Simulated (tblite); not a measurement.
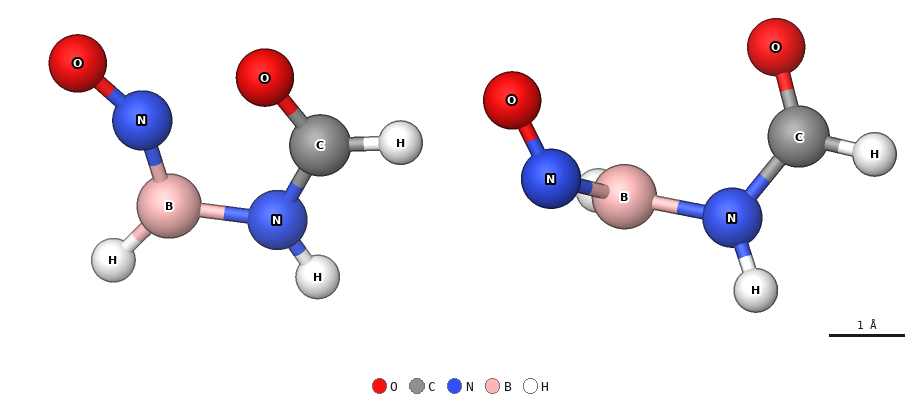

Two geometries of CH₃BN₂O₂, drawn at one scale. One is the start of a relaxation, the other its converged end. Style: ball-and-stick. Shown at a tilt.

Method: tblite, GFN2-xTB geometry optimisation, gas phase. 

> Which one is relaxed?

The left one is the relaxed one. The energy falls by 50.8 kcal/mol in 69 geometry steps. The atom that moves furthest after the best rigid fit is an H atom (1.19 Å). By element the largest moves are H 1.19 Å, O 1.15 Å, N 1.14 Å, C 0.35 Å, B 0.16 Å. Among the contacts that change: N–O 3.577 → 1.820 Å, B–N 1.527 → 1.349 Å, C–N 1.411 → 1.319 Å, B–N 1.537 → 1.465 Å. Among the angles between lasting bonds that change: B–N–O 121.8° → 149.1°, C–N–B 118.7° → 111.0°, O–C–N 125.0° → 117.4°. Groups turn about B–N by about 90°, B–N by about 65°. The run took 0.44 s on 1 thread of Arm Neoverse N1 (shared host).
